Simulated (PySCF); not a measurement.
# NMR shielding calculation, with input and output: C₃H₇BF₂

System: C₃H₇BF₂.
Method: GIAO WP04/pcSseg-1 NMR shielding, non-relativistic, gas phase (PySCF 2.14.0).

The geometry comes from this level: PBE0-D3(BJ)/def2-SVP. Figures and captions count atoms from 1; the log counts them from 0 in places.

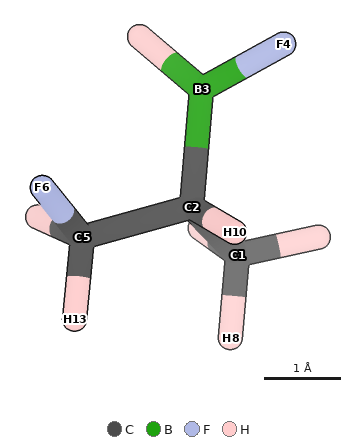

The structure (stick view, seen at a tilt; atoms are numbered from 1 in the order of the input). Bond lengths as drawn: B–C 1.57 Å, B–F 1.32 Å, B–H 1.21 Å, C–C 1.51 to 1.53 Å, C–F 1.38 Å and C–H 1.10 Å.

The input
```
{"job": {"kind": "nmr", "xc": "WP04", "basis": "pcSseg-1", "pop": false}, "charge": 0, "multiplicity": 1}
C     -0.328897     1.368451     0.141153
C     -0.004266    -0.023567    -0.416037
B      1.513974    -0.322880    -0.147029
F      2.420188     0.043737    -1.038385
C     -0.878219    -1.089440     0.207771
F     -0.495224    -2.329149    -0.254305
H      0.256185     2.149345    -0.366410
H     -1.394635     1.614532     0.005079
H     -0.110762     1.436231     1.219802
H     -0.176529    -0.020541    -1.506961
H      1.925731    -0.817880     0.880723
H     -0.776632    -1.084034     1.308022
H     -1.944237    -0.941682    -0.040181
```

The first line tells a small driver script what to run in PySCF; the rest is the geometry in Å.

Hardware: 1 CPU thread, shared host.

Command:
```bash
OMP_NUM_THREADS=1 python <driver script> task.json out
```

What the program printed
```
coarse grid: 10856 points
cycle   1  E = -350.0693466093  dE =  3.889e-01  |g| = 1.068e+00  |ddm| = 3.017e+00
cycle   2  E = -349.8070026682  dE =  2.623e-01  |g| = 1.691e+00  |ddm| = 1.783e+00
cycle   3  E = -350.2413886060  dE = -4.344e-01  |g| = 1.789e-01  |ddm| = 1.215e+00
cycle   4  E = -350.2473604169  dE = -5.972e-03  |g| = 5.815e-02  |ddm| = 1.549e-01
cycle   5  E = -350.2480741109  dE = -7.137e-04  |g| = 9.609e-03  |ddm| = 4.455e-02
cycle   6  E = -350.2480907220  dE = -1.661e-05  |g| = 4.498e-03  |ddm| = 9.373e-03
cycle   7  E = -350.2480945553  dE = -3.833e-06  |g| = 8.984e-04  |ddm| = 2.889e-03
final grid: 105648 points
cycle   8  E = -350.3128430148  dE = -7.293e-05  |g| = 9.273e-03  |ddm| = 2.544e-02
cycle   9  E = -350.3128232396  dE =  1.978e-05  |g| = 1.377e-02  |ddm| = 1.537e-02
cycle  10  E = -350.3128619627  dE = -3.872e-05  |g| = 1.287e-03  |ddm| = 9.130e-03
cycle  11  E = -350.3128622265  dE = -2.638e-07  |g| = 2.565e-04  |ddm| = 1.085e-03
cycle  12  E = -350.3128622362  dE = -9.736e-09  |g| = 7.186e-05  |ddm| = 1.776e-04
cycle  13  E = -350.3128622372  dE = -9.900e-10  |g| = 2.743e-05  |ddm| = 6.575e-05
```

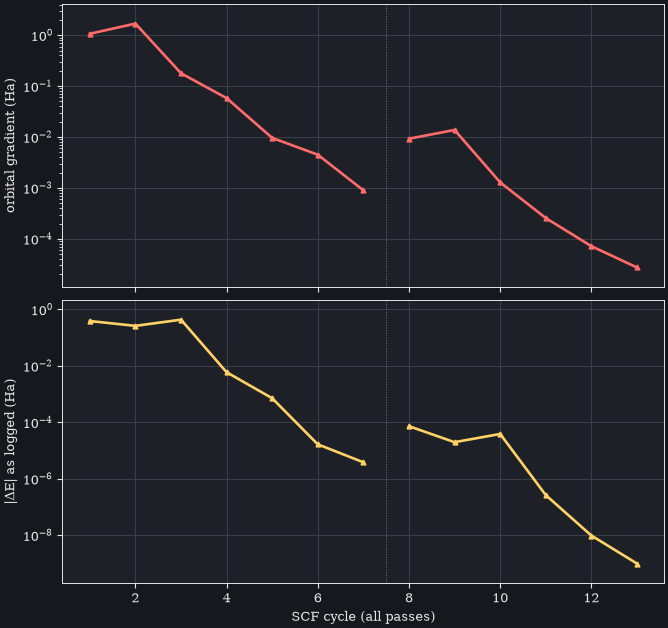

Convergence of the self-consistent field: orbital gradient and size of the energy change against the SCF cycle. The dotted line marks the change from a coarse to the final integration grid. The first 7 cycles use a coarse grid, the final grid takes over at cycle 8, and the field converges after 13 cycles in all.

```
converged SCF energy = -350.3128622372

GIAO shielding tensors (ppm)
atom      isotropic    diamagn.    paramagn.     s11        s22        s33       span
  0 C      162.964     248.605     -85.641    152.460    162.171    174.262     21.802
  1 C      142.705     253.505    -110.799    130.608    145.577    151.931     21.324
  2 B       40.717     192.508    -151.791    -16.614     61.448     77.316     93.930
  3 F      208.429     470.016    -261.587     23.611    131.702    469.975    446.363
  4 C       82.695     244.938    -162.242     41.749     64.621    141.716     99.966
  5 F      401.404     475.407     -74.002    367.747    386.665    449.801     82.054
  6 H       30.689      29.765       0.924     26.348     28.728     36.991     10.643
  7 H       30.682      29.944       0.738     26.794     28.480     36.774      9.980
  8 H       30.941      30.899       0.042     27.146     29.050     36.629      9.482
  9 H       30.142      32.293      -2.152     27.405     29.135     33.884      6.479
 10 H       26.708      29.966      -3.258     24.690     25.922     29.512      4.823
 11 H       27.160      30.423      -3.263     23.508     28.259     29.712      6.204
 12 H       27.238      29.346      -2.108     23.428     28.253     30.033      6.605
```

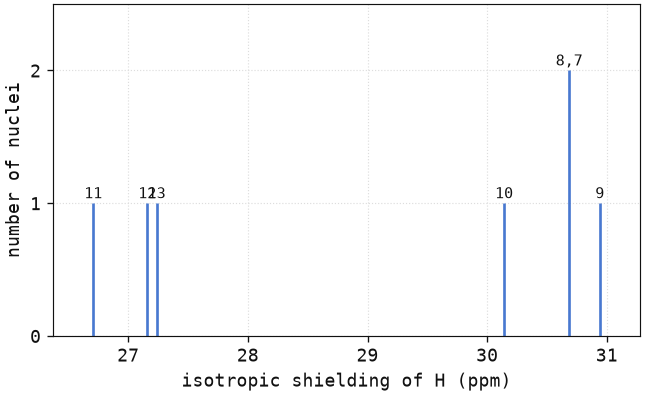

Isotropic shieldings of the hydrogen nuclei in this fixed geometry, labelled by atom number; shielding grows to the right, so chemical shift grows to the left. The least shielded is H11 (26.7 ppm), the most shielded H9 (30.9 ppm).

Key numbers

- outcome: converged
- total energy: −350.312862 hartree
- HOMO: −9.90 eV
- LUMO: −2.54 eV
- dipole moment: 2.61 D
- isotropic shielding, C: 82.7 to 163.0 ppm
- isotropic shielding, B: 40.7 ppm
- isotropic shielding, F: 208.4 to 401.4 ppm
- isotropic shielding, H: 26.7 to 30.9 ppm
- wall time: 9.1 s
- peak memory: 0.72 GiB

Hardware: one thread of Arm Neoverse V2. The machine was shared with other jobs.
